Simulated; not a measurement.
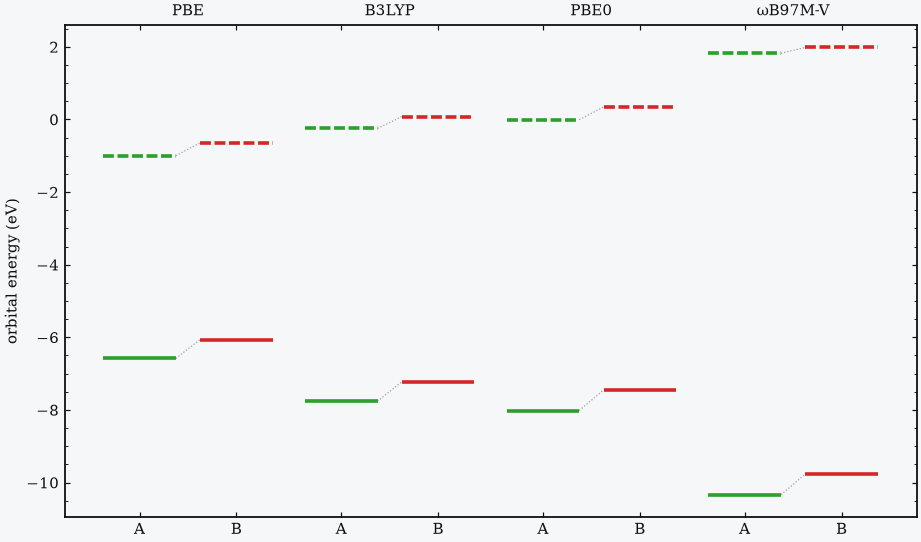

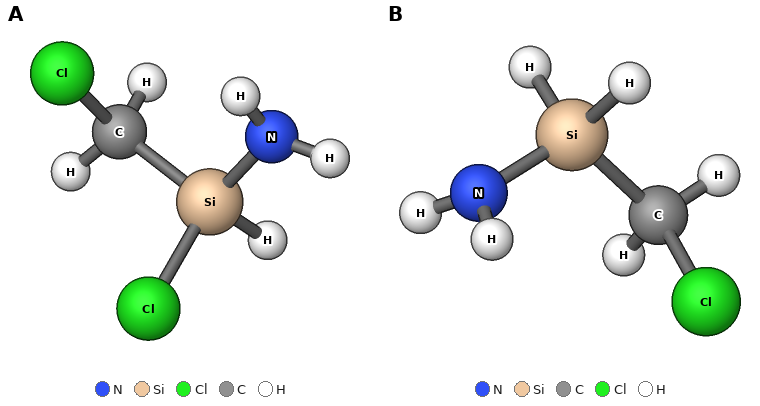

One change: A, CH₅Cl₂NSi (SMILES N[Si@@H](Cl)CCl), becomes B, CH₆ClNSi (SMILES N[SiH2]CCl). Cl on Si is replaced by H. HOMO (solid) and LUMO (dashed) computed in def2-TZVPP at PBE0-D4/def2-TZVP geometries, both minima by their frequencies, gas phase. Empty levels above zero depend strongly on the basis.

> What does the change do to HOMO and LUMO?

PBE: the HOMO rises by 0.52 eV, the LUMO rises by 0.36 eV, and the separation goes from 5.58 to 5.42 eV. B3LYP: the HOMO rises by 0.53 eV, the LUMO rises by 0.33 eV, and the separation goes from 7.51 to 7.31 eV. PBE0: the HOMO rises by 0.57 eV, the LUMO rises by 0.35 eV, and the separation goes from 8.01 to 7.79 eV. ωB97M-V: the HOMO rises by 0.57 eV, the LUMO rises by 0.16 eV, and the separation goes from 12.16 to 11.75 eV.

> Do the functionals agree on the effect?

They agree on the direction for both levels; the HOMO shift lies between 0.52 and 0.57 eV and the LUMO shift between 0.16 and 0.36 eV, while the separations themselves differ by up to 6.6 eV between functionals.

Note: one conformer of each flexible molecule.
